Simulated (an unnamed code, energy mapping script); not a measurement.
## MnSe in the NiAs structure: energy mapping under r²SCAN

Aim: the exchange couplings of MnSe in the NiAs structure from the energies of a few collinear orders, and the ordering temperature that they give.

Method: r²SCAN; plane waves, collinear spin, no spin–orbit coupling, in the unnamed code.

In doubt: warnings of the run leave room for a lower electronic state (step 2), so energies may not be the lowest and differences between runs may mislead.

## Step 1: Starting point

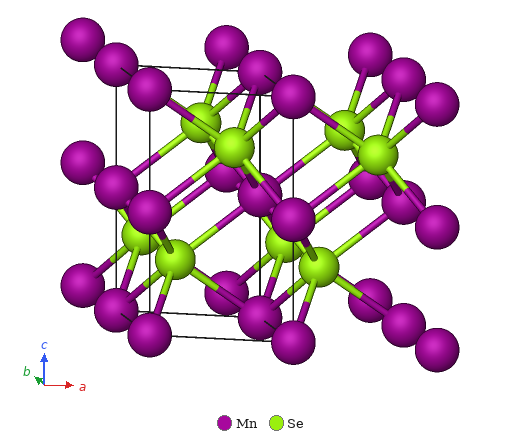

The starting structure, seen slightly off an axis (manganese purple, selenium green). 2×2×1 cells are drawn. Bonds to atoms that aren't drawn are left out. Some periodic images of atoms are drawn too.

This cell was built for the study (NiAs prototype, lattice guessed from radii), not taken from an experiment; the compound need not form in this structure.

The cell was relaxed beforehand in the unnamed code under PBE with U = 3.2 eV on Mn d, ortho-atomic projectors, from parallel moments.

The meta-GGA has less self-interaction than a GGA and tends to give larger moments than a GGA does.

## Step 2: Parallel start in cell A (4 atoms)

Each cell gets its own parallel run on the same mesh, so that most of the mesh error cancels in the differences.

File input.yaml:

```yaml
crystal:
  lattice:
    - [3.918036752, -2.9566e-05, 0.0]
    - [-1.958992771, 3.393134143, 0.0]
    - [0.0, 0.0, 6.491228561]
  atoms:
    - { symbol: Mn, position: [0.0, 0.0, 0.0], spin: 4.5 }
    - { symbol: Mn, position: [0.0, 0.0, 0.5], spin: 4.5 }
    - { symbol: Se, position: [0.333333333, 0.666666667, 0.25] }
    - { symbol: Se, position: [0.666666667, 0.333333333, 0.75] }
magnetization:
  spin_polarized: true
kpoints:
  mp_grid: { grid: [6, 6, 3] }
hamiltonian:
  xc: r2scan
scf:
  occupations: { method: fermi_dirac, width: 0.05 }
output:
  eigenvalues: true
```

The run is started by

```
$ dft run input.yaml --threads 4 --pin off --max-ram 8192MiB --backend cpu --events-out ev --progress --plain --runs-dir out
```

Numbers of over 12 decimals in the logs are rounded to 6 here.

What it wrote:

```text
Engine: dft, aarch64-unknown-linux-gnu
Pseudopotentials: kind: paw
Pseudopotential: Mn, paw, valence charge 15, recommended cutoff 500 eV (meta_gga), Mn.paw
Pseudopotential: Se, paw, valence charge 16, recommended cutoff 500 eV (meta_gga), Se.paw
Functional definition: r2SCAN
  parameter k0 = 0.174
  parameter k1 = 0.065
  parameter a1 = 4.9479
  exchange = r2scan_x(k0 = k0, k1 = k1, a1 = a1)
  correlation = r2scan_c
Crystal: 4 atoms, lattice volume = 86.297 Å³
Basis set: ecut = 500 eV, 2189 PW (Γ), exchange–correlation on 120×120×192 points (64 copies of the dense FFT grid, shifted against one another)
Bands: 43, of which v1, the nominal top of the filled ones, is band 31 counted from 1 (30 counted from 0)
Symmetry: 24 space group operations
Space group: P63/mmc (ITA 194), of the structure as read, at distance tolerance 4.4e-5 Å
Magnetic group: BNS 194.263 (UNI 1493), of the structure as read, at distance tolerance 4.4e-5 Å
k-points: 14 of 108
Non-local potential: Mn, projectors of the file, l = 0: 3, l = 1: 2, l = 2: 3, l = 3: 1
Non-local potential: Se, projectors of the file, l = 0: 2, l = 1: 2, l = 2: 3, l = 3: 1
PAW form: soft (Blöchl's): semilocal exchange-correlation on the pseudo side does not see the compensation charge
PAW frozen core: Mn, regenerated for the run's functional (the file was generated under x = pbe(κ = 0.804, μ = 0.219515), c = pbe(β = 0.066725))
PAW frozen core: Se, regenerated for the run's functional (the file was generated under x = pbe(κ = 0.804, μ = 0.219515), c = pbe(β = 0.066725))
PAW one-centre angular grid: Mn, 590 points (default); XC on 160 Gauss nodes
PAW one-centre angular grid: Se, 590 points (default); XC on 160 Gauss nodes
Initial density: superposition of atomic densities (chi_scale 0.1, normalization cell, long waves kept (reshape's long-wave potential 0.00 eV rms))
Starting moments: Σ|m| = 9 μB on 2 of 4 sites
Initial wavefunctions: pseudopotential atomic-orbital guess
Functional: x = r2scan, c = r2scan; τ floored in thin density (d = 2e-4 eV/Å³)
SCF iter   1: F=—  HF=-18769.130913 eV  |F-HF|=—  |Δ(HF+E_count)|=         —  Δρ=8.49e-2 (↑8.49e-2 ↓4.57e-2)  dr2=1.43e1  dr2_τ=2.49e-2  dr2_m=4.06e-1  M=9.220 μB ∫|m|=9.231 μB  β_m=1.00  ethr=3.10e-3  ⟨swp⟩=5.6  Hψ=4079  notcnv=0  defer=2
Mixer restart at iter 1: flushing history
preconditioner: auto → Kerker (q_TF=auto, 2.582 Å⁻¹)  [metal: Δε(μ)=0.078 eV  Ē_g=9.305 eV  σ=0.050 eV  W_gap=0.37  n_scr=22 (ndim 8)  ℏωp=20.4 eV  f_vac=0.000  D(μ)=2.60/eV (n_scr^D=22)]
spin=Collinear: Kerker preconditioning applied to the charge; magnetization (m = ρ↑ − ρ↓) channel mixes plain (no charge-response kernel on spin).
SCF iter   2: F=—  HF=-18767.877727 eV  |F-HF|=—  |Δ(HF+E_count)|=    1.25e0  Δρ=3.29e-2 (↑3.29e-2 ↓3.10e-2)  dr2=4.12e0  dr2_τ=4.09e-2  dr2_m=1.06e-2  M=9.599 μB ∫|m|=9.619 μB  β_m=1.00  ethr=3.10e-3  ⟨swp⟩=3.1  Hψ=2668  notcnv=0  defer=91  κ⁻¹=1.0e0(r=1)
SCF iter   3: F=—  HF=-18767.533102 eV  |F-HF|=—  |Δ(HF+E_count)|=   3.45e-1  Δρ=1.13e-2 (↑1.13e-2 ↓1.08e-2)  dr2=3.58e-1  dr2_τ=2.32e-3  dr2_m=8.65e-3  M=9.881 μB ∫|m|=9.906 μB  β_m=1.00  ethr=3.10e-3  ⟨swp⟩=2.6  Hψ=2030  notcnv=0  defer=96  κ⁻¹=2.9e-2(r=2)
SCF iter   4: F=—  HF=-18767.486256 eV  |F-HF|=—  |Δ(HF+E_count)|=   4.68e-2  Δρ=8.89e-3 (↑6.89e-3 ↓8.89e-3)  dr2=1.10e-1  dr2_τ=2.32e-3  dr2_m=4.73e-3  M=9.966 μB ∫|m|=9.988 μB  β_m=1.00  ethr=5.78e-4  ⟨swp⟩=2.3  Hψ=1826  notcnv=0  defer=96  κ⁻¹=4.5e-3(r=3)
SCF iter   5: F=—  HF=-18767.481637 eV  |F-HF|=—  |Δ(HF+E_count)|=         —  Δρ=3.85e-3 (↑3.85e-3 ↓3.65e-3)  dr2=3.96e-2  dr2_τ=3.55e-4  dr2_m=4.90e-4  M=9.980 μB ∫|m|=10.000 μB  β_m=1.00  ethr=1.77e-4  ⟨swp⟩=2.6  Hψ=1933  notcnv=0  defer=96
Mixer restart at iter 5: flushing history
SCF iter   6: F=—  HF=-18767.507005 eV  |F-HF|=—  |Δ(HF+E_count)|=   2.54e-2  Δρ=3.14e-3 (↑2.94e-3 ↓3.14e-3)  dr2=2.45e-2  dr2_τ=1.92e-4  dr2_m=7.85e-5  M=9.986 μB ∫|m|=10.005 μB  β_m=1.00  ethr=6.39e-5  ⟨swp⟩=2.0  Hψ=1442  notcnv=0  defer=96  κ⁻¹=1.0e0(r=1)
SCF iter   7: F=—  HF=-18767.542941 eV  |F-HF|=—  |Δ(HF+E_count)|=   3.59e-2  Δρ=2.04e-3 (↑1.77e-3 ↓2.04e-3)  dr2=1.06e-2  dr2_τ=9.05e-5  dr2_m=3.56e-5  M=9.994 μB ∫|m|=10.012 μB  β_m=1.00  ethr=3.96e-5  ⟨swp⟩=2.0  Hψ=1834  notcnv=0  defer=96  κ⁻¹=7.5e-2(r=2)
SCF iter   8: F=—  HF=-18767.556283 eV  |F-HF|=—  |Δ(HF+E_count)|=   1.33e-2  Δρ=1.26e-3 (↑1.08e-3 ↓1.26e-3)  dr2=5.92e-3  dr2_τ=2.28e-5  dr2_m=2.27e-5  M=9.996 μB ∫|m|=10.014 μB  β_m=1.00  ethr=1.72e-5  ⟨swp⟩=2.0  Hψ=1574  notcnv=0  defer=96  κ⁻¹=3.0e-2(r=3)
SCF iter   9: F=—  HF=-18767.559479 eV  |F-HF|=—  |Δ(HF+E_count)|=   3.20e-3  Δρ=5.52e-4 (↑5.36e-4 ↓5.52e-4)  dr2=9.55e-4  dr2_τ=1.29e-5  dr2_m=4.89e-6  M=9.997 μB ∫|m|=10.014 μB  β_m=1.00  ethr=9.54e-6  ⟨swp⟩=2.0  Hψ=1801  notcnv=0  defer=96  κ⁻¹=1.2e-3(r=4)
SCF iter  10: F=—  HF=-18767.559356 eV  |F-HF|=—  |Δ(HF+E_count)|=   1.23e-4  Δρ=2.78e-4 (↑2.16e-4 ↓2.78e-4)  dr2=8.91e-5  dr2_τ=1.68e-6  dr2_m=1.85e-5  M=9.997 μB ∫|m|=10.015 μB  β_m=1.00  ethr=1.54e-6  ⟨swp⟩=2.0  Hψ=2216  notcnv=0  defer=96  κ⁻¹=1.6e-4(r=5)
SCF iter  11: F=—  HF=-18767.559525 eV  |F-HF|=—  |Δ(HF+E_count)|=   1.69e-4  Δρ=1.45e-4 (↑1.45e-4 ↓1.13e-4)  dr2=3.39e-5  dr2_τ=2.36e-7  dr2_m=7.96e-7  M=9.997 μB ∫|m|=10.014 μB  β_m=1.00  ethr=1.44e-7  ⟨swp⟩=2.0  Hψ=1461  notcnv=0  defer=96  κ⁻¹=1.1e-4(r=6)
SCF iter  12: F=—  HF=-18767.559679 eV  |F-HF|=—  |Δ(HF+E_count)|=   1.54e-4  Δρ=8.69e-5 (↑6.90e-5 ↓8.69e-5)  dr2=1.53e-5  dr2_τ=4.15e-8  dr2_m=2.87e-7  M=9.997 μB ∫|m|=10.014 μB  β_m=1.00  ethr=5.46e-8  ⟨swp⟩=2.6  Hψ=1953  notcnv=0  defer=96  κ⁻¹=9.9e-5(r=7)
SCF iter  13: F=—  HF=-18767.559738 eV  |F-HF|=—  |Δ(HF+E_count)|=   5.91e-5  Δρ=4.88e-5 (↑4.54e-5 ↓4.88e-5)  dr2=5.04e-6  dr2_τ=7.75e-8  dr2_m=1.86e-7  M=9.997 μB ∫|m|=10.014 μB  β_m=1.00  ethr=2.47e-8  ⟨swp⟩=2.0  Hψ=2072  notcnv=0  defer=96  κ⁻¹=2.4e-5(r=8)
SCF iter  14: F=—  HF=-18767.559739 eV  |F-HF|=—  |Δ(HF+E_count)|=   1.23e-6  Δρ=2.63e-5 (↑2.25e-5 ↓2.63e-5)  dr2=1.18e-6  dr2_τ=3.32e-8  dr2_m=5.06e-8  M=9.997 μB ∫|m|=10.014 μB  β_m=1.00  ethr=8.12e-9  ⟨swp⟩=2.0  Hψ=2072  notcnv=0  defer=96  κ⁻¹=1.2e-5(r=8)
SCF iter  15: F=—  HF=-18767.559741 eV  |F-HF|=—  |Δ(HF+E_count)|=   1.68e-6  Δρ=1.10e-5 (↑1.10e-5 ↓1.02e-5)  dr2=2.31e-7  dr2_τ=3.56e-9  dr2_m=1.07e-8  M=9.997 μB ∫|m|=10.014 μB  β_m=1.00  ethr=1.90e-9  ⟨swp⟩=2.0  Hψ=2076  notcnv=0  defer=96  κ⁻¹=3.5e-6(r=8)
SCF iter  16: F=—  HF=-18767.559741 eV  |F-HF|=—  |Δ(HF+E_count)|=   7.13e-8  Δρ=8.21e-6 (↑8.21e-6 ↓4.63e-6)  dr2=7.22e-8  dr2_τ=1.04e-9  dr2_m=5.54e-9  M=9.997 μB ∫|m|=10.014 μB  β_m=1.00  ethr=3.72e-10  ⟨swp⟩=2.0  Hψ=1701  notcnv=0  defer=96  κ⁻¹=3.5e-6(r=8)
SCF iter  17: F=-18767.559741 eV  HF=-18767.559741 eV  |F-HF|=8.69e-9  |Δ(HF+E_count)|=   8.77e-9  Δρ=2.68e-6 (↑2.68e-6 ↓2.14e-6)  dr2=1.09e-8  dr2_τ=3.13e-10  dr2_m=6.45e-10  M=9.997 μB ∫|m|=10.014 μB  ethr=1.16e-10  ⟨swp⟩=6.6  Hψ=4912  notcnv=0
SCF 1 converged in 17 iterations: F = -18767.559741 eV  dr2 = 1.09e-8
  greatest PAW one-centre occupation: 1.006 electrons in one spin orbital (limit 2), on the Mn atom at site 0 (counted from 0), in its partial waves of l = 1
WARN: an SCF from antiferromagnetic starting moments (-4.54, 4.54, 0.00, 0.00 Bohr magnetons, atom by atom) was not made, by what the run has read of turns of its moments that order reads lower: the deck asks for what bars it, or types moments that do (magnetization.spin_polarized, in the input reference, names some of the keys), or the run goes by scf.lower_state_search: light, the default, which as a rule tries one only behind a close that has lost an order of both signs, or on which an open d or half-filled 4f shell of a PAW file has lost a moment that was set nearer to Hund's than to what is left; [rest of the remark cut]
this state was not tested for a lower state beside it, because the mixer in use, unlike msr1, does not test its closes by its own steps (another_mixer; see scf.mixing.algorithm and scf.lower_state_search)
SCF converged after 17 iterations
Magnetization: 9.9966 μB (35.9983 up, 26.0017 down)
Absolute magnetization: 9.9977 μB (∫|ρ↑−ρ↓|, with the PAW one-centre terms)
Spin contamination: 0.0250 ħ² per cell (⟨S²⟩ above its minimum at these occupations)
Per-site moments (μB) at R_I (Å): [(4.552537, 1.148389), (4.552537, 1.148389), (0.151347, 1.148389), (0.151347, 1.148389)]
Free energy (F): -18767.559741 eV
Harris-Foulkes:  -18767.559741 eV  (|F-HF|=8.69e-9)
Internal energy: -18767.558923 eV  (E = F + TS)
E sigma→0 (E₀):  -18767.559332 eV
Entropy (-TS):   -0.000817 eV (-0.204 meV/atom)
Fermi energy:    10.051594 eV
--- Per-component energies (eV) ---
  E_band       = -1418.085965
  E_kinetic    = 832.952503
  E_local      = -9155.391244  (includes V_loc(G=0)·N_el)
  E_nonlocal   = -678.527530
  E_hartree    = 4159.328087
  E_xc         = -409.436812
  E_vxc        = -523.944833  (∫ρ·V_xc dr)
  E_paw        = -6488.773624  (= ΣΔE_a)
  E_vpaw       = -243.443320  (= ΣTr[D̂ρ^β])
  E_aug_tail   = -0.000432  (compensation charges beyond the density's cutoff)
  E_vtau       = 31.617047  (kinetic-family band-sum trace: ∫τ·v_τ [+ j·A + Jᵃ·Aᵃ] dr)
  E_ewald      = -7023.614244
  E_core_change = -4.095627  (= ΣΔE_core)
  E_smearing   = -0.000817  (= −TS)
  E_closure    = 0.000000  (closes the sum)
  Σ components = -18767.559741   (vs F -18767.559741, Δ=0.00e0)
--- Band table (eV; the first three rows and the last of 28) ---
  k-point 0 ↑: bands = [... 27 lower, 5.9209, 6.2754, 6.2754, 6.9239, 8.3869, 8.4456, 8.4456, 9.8579, ... 8 higher]
  k-point 1 ↑: bands = [... 27 lower, 5.9463, 6.1189, 6.1189, 6.7007, 6.9753, 8.9102, 8.9102, 9.5896, ... 8 higher]
  k-point 2 ↑: bands = [... 27 lower, 5.9905, 6.1989, 6.2677, 6.9029, 7.1490, 8.1405, 8.7091, 8.7718, ... 8 higher]
  k-point 13 ↓: bands = [... 27 lower, 11.5142, 11.5945, 11.9499, 11.9577, 11.9577, 12.2985, 12.2985, 13.1720, ... 8 higher]
```

It took 5.8 s on 4 threads of Arm Neoverse V2, shared host; peak memory 0.64 GiB.

In the SCF lines HF is the Harris–Foulkes energy and dr2 the Hartree energy of the density residual, in eV; the loop may stop once dr2 is under the threshold and the program's other checks hold. Hψ counts applications of the Hamiltonian.

Spin moment in the sphere by atom:

```csv
atom,spin moment in the sphere (μB)
Mn1,4.55
Mn2,4.55
Se3,0.15
Se4,0.15
```

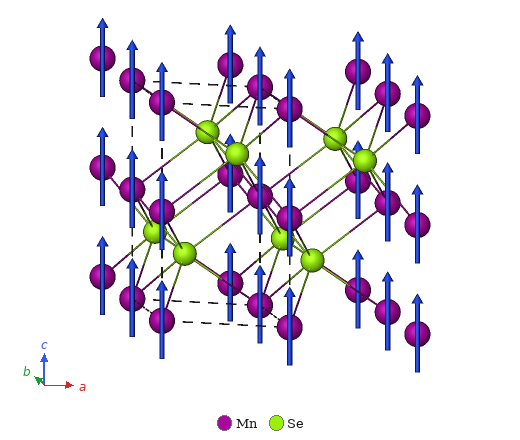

Spin moment in the sphere as arrows, the longest 4.55 μB. Up and down stand for the sign. Arrows give size and sign along the axis of quantisation, drawn up and down the page. Bonds to atoms that aren't drawn are left out. 2×2×1 cells are drawn. Some periodic images of atoms are drawn too.

The run ends ferromagnetic.

## Step 3: Order 2: compensated +−, cell A of 4 atoms

This order reverses 2 of the 2 neighbours at 3.25 Å and 0 of the 6 neighbours at 3.92 Å, counted for an average magnetic atom.

input.yaml: that of step 2 with these lines changed.

```diff
@@ -7,3 +7,3 @@
     - { symbol: Mn, position: [0.0, 0.0, 0.0], spin: 4.5 }
-    - { symbol: Mn, position: [0.0, 0.0, 0.5], spin: 4.5 }
+    - { symbol: Mn, position: [0.0, 0.0, 0.5], spin: -4.5 }
     - { symbol: Se, position: [0.333333333, 0.666666667, 0.25] }
```

What it wrote:

```text
[...]
Crystal: 4 atoms, lattice volume = 86.297 Å³
Basis set: ecut = 500 eV, 2189 PW (Γ), exchange–correlation on 120×120×192 points (64 copies of the dense FFT grid, shifted against one another)
Bands: 43, of which v1, the nominal top of the filled ones, is band 31 counted from 1 (30 counted from 0)
Symmetry: 12 space group operations
[...]
k-points: 17 of 108
[...]
Starting moments: Σ|m| = 9 μB on 2 of 4 sites
Starting magnetic order: altermagnet, g-wave, bulk spin-momentum locking; spin-degenerate planes through Γ normal to [0 0 1], [1 -1 0], [1 2 0], [2 1 0] of the run's lattice
[...]
SCF iter   1: F=—  HF=-18769.404202 eV  |F-HF|=—  |Δ(HF+E_count)|=         —  Δρ=6.84e-2 (↑6.84e-2 ↓6.84e-2)  dr2=1.43e1  dr2_τ=2.53e-2  dr2_m=3.99e-1  M=-0.000 μB ∫|m|=8.835 μB  β_m=0.30  ethr=3.10e-3  ⟨swp⟩=4.7  Hψ=4939  notcnv=0  defer=7
[...]
spin=Collinear: Resta preconditioning applied to the charge; magnetization (m = ρ↑ − ρ↓) channel mixes plain (no charge-response kernel on spin).
SCF iter   2: F=—  HF=-18768.056793 eV  |F-HF|=—  |Δ(HF+E_count)|=    1.35e0  Δρ=3.07e-2 (↑3.07e-2 ↓3.07e-2)  dr2=2.88e0  dr2_τ=3.24e-2  dr2_m=1.68e-1  M=-0.000 μB ∫|m|=9.088 μB  β_m=0.30  ethr=3.10e-3  ⟨swp⟩=3.0  Hψ=3320  notcnv=0  defer=106  κ⁻¹=1.0e0(r=1)
[...]
SCF iter  15: F=-18767.823213 eV  HF=-18767.823213 eV  |F-HF|=4.64e-9  |Δ(HF+E_count)|=   5.17e-8  Δρ=1.03e-6 (↑1.03e-6 ↓1.03e-6)  dr2=2.76e-9  dr2_τ=2.56e-11  dr2_m=1.13e-10  M=0.000 μB ∫|m|=9.330 μB  ethr=9.77e-11  ⟨swp⟩=3.0  Hψ=2870  notcnv=0
SCF 1 converged in 15 iterations: F = -18767.823213 eV  dr2 = 2.76e-9
[...]
SCF converged after 15 iterations
Magnetization: 0.0000 μB (31.0000 up, 31.0000 down)
Absolute magnetization: 9.3345 μB (∫|ρ↑−ρ↓|, with the PAW one-centre terms)
[...]
Per-site moments (μB) at R_I (Å): [(4.435706, 1.148389), (-4.435706, 1.148389), (-8.079039807366822e-10, 1.148389), (-8.079039953539692e-10, 1.148389)]
Free energy (F): -18767.823213 eV
[...]
Internal energy: -18767.823213 eV  (E = F + TS)
E sigma→0 (E₀):  -18767.823213 eV
Entropy (-TS):   -0.000000 eV (-0.000 meV/atom)
Fermi energy:    10.023812 eV
[...]
--- Band table (eV; the first three rows and the last of 34) ---
  k-point 0 ↑: bands = [... 27 lower, 8.4233, 8.4636, 8.5236, 8.5236, 11.5237, 11.6182, 11.6182, 11.7388, ... 8 higher]
  k-point 1 ↑: bands = [... 27 lower, 7.7711, 7.7711, 9.2424, 9.2424, 11.3131, 11.5597, 11.5597, 12.5310, ... 8 higher]
  k-point 2 ↑: bands = [... 27 lower, 7.4826, 7.9835, 8.6276, 8.8733, 11.4419, 11.7857, 11.8086, 12.2240, ... 8 higher]
  k-point 16 ↓: bands = [... 27 lower, 6.6594, 6.6594, 8.2930, 8.2930, 11.7053, 11.9190, 11.9190, 12.5495, ... 8 higher]
```

Run time: 6.4 s. Hardware: 4 threads; peak memory 0.68 GiB.

Spin moment in the sphere by atom:

```csv
atom,spin moment in the sphere (μB)
Mn1,4.44
Mn2,-4.44
Se3,0.00
Se4,0.00
```

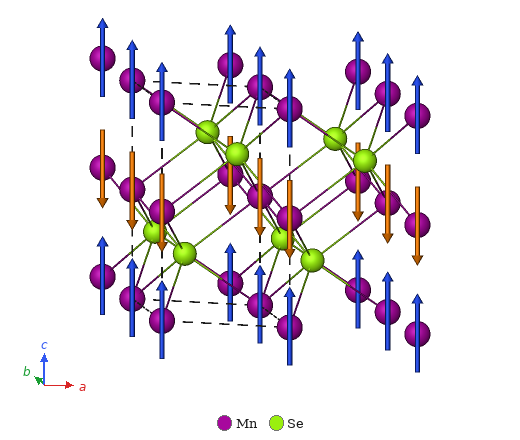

Spin moment in the sphere as arrows, the longest 4.44 μB. Up and down stand for the sign. Arrows give size and sign along the axis of quantisation, drawn up and down the page. The two directions have two colours. Bonds to atoms that aren't drawn are left out. 2×2×1 cells are drawn. Some periodic images of atoms are drawn too.

The run ends antiferromagnetic, 131.94 meV a magnetic atom below the parallel order of its cell.

[end of part 1 of 2]

[Logs and program files are shortened in this print: banners, set-up blocks, solver, clock and traceback lines can be left out without a mark of their own.]

[Logs are printed without paths, hosts, clocks, repeated set-up lines and the standing remarks that a program may print on its own settings, such as how far it seeks lower states.]

[Hosts, paths, dates, database ids (printed as entryN), source tags and the programs' standing remarks are cut or masked in the printed files.]

[Where a cell is said to come from a database of computed structures, the database is the Materials Project.]
